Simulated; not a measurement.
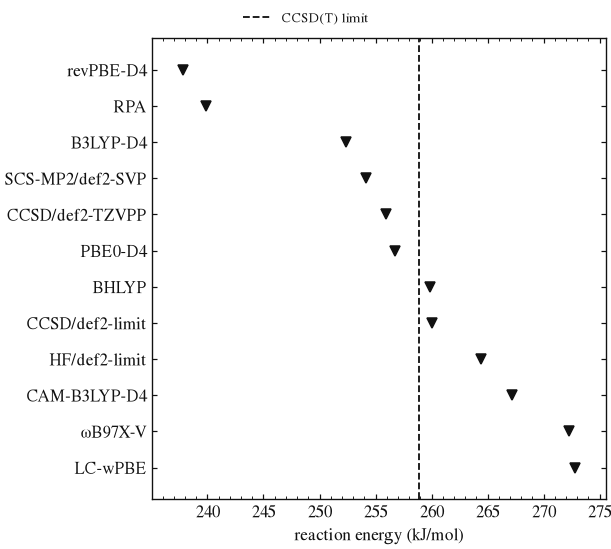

Electronic reaction energy of C₂H₈OSSi (CO[SiH2]SC) → CH₄O (CO) + CH₄SSi (CS[SiH]) [singlet] (SMILES in brackets) at several levels (functionals in def2-TZVPP unless a basis is named), isolated molecules at PBE0-D4 triple-zeta geometries, minima by their frequencies, no zero-point or thermal terms. The line is frozen-core CCSD(T) at the basis limit (MP2 extrapolated from triple and quadruple zeta, plus CCSD(T) less MP2 in a smaller set). RPA holds a correlation term that converges slowly with the basis, so part of the distance to the limit is basis error. No dispersion term is added to BHLYP and LC-wPBE. The distance of SCS-MP2/def2-SVP and CCSD/def2-TZVPP to the limit includes basis error. The limit lies 4.1 kJ/mol from CCSD(T)/def2-TZVPP, so the line itself is uncertain by a part of that.

> What range do the values span, the line included?

From 237.8 kJ/mol (revPBE-D4) to 272.8 kJ/mol (LC-wPBE).

> Which level comes closest to the line (CCSD(T) limit), and which misses most?

Closest BHLYP (259.9 kJ/mol), against 258.9 kJ/mol; farthest revPBE-D4 (237.8 kJ/mol).

Caveats: one conformer of each flexible molecule.
